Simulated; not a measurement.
# Density of states of liquid 53SiO₂-47Li₂O (mol %) at 2000 K

Liquid 53SiO₂-47Li₂O (mol %) at 2000 K. The cell, 102 atoms, is a snapshot of molecular dynamics with a classical force field. Calculated with the PBE functional (a plane-wave cutoff of 420 eV and the Γ point alone). The curves show what each element contributes.

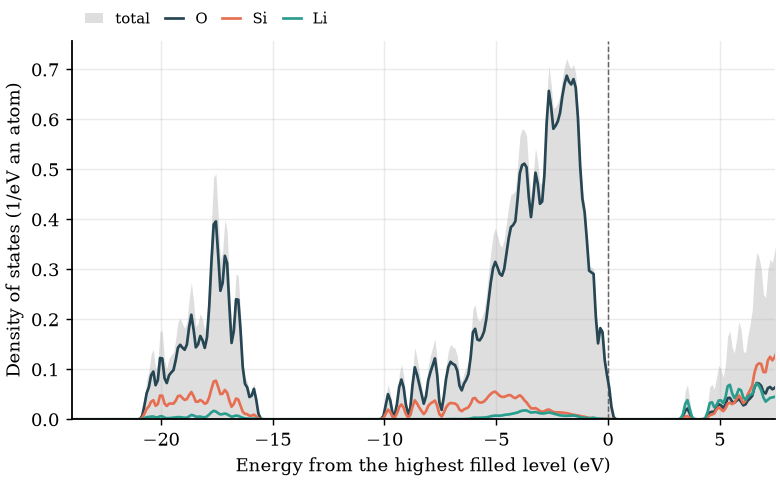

The gap between the highest filled and the lowest empty level is 3.5 eV. Only the Γ point was run; other k-points may narrow this a little. The uppermost 1.5 eV of filled states are almost all O p. Above the gap the curves fall short of the total, since atomic orbitals describe the empty states only in part. The lone peak at 3.5 eV is a single level: the Γ point catches only the bottom of that band, and more k-points would fill the empty stretch above it. Gaps from PBE are as a rule too small. This cell is one sample of the disorder; single levels at the edges of the gap, and with them its width, differ from sample to sample.

Run time: 22 s on 4 threads of Arm Neoverse V1, shared host (SCF and DOS, PBE, Li16Si9O26, 102 atoms, k-mesh 1×1×1, cutoff 420 eV).
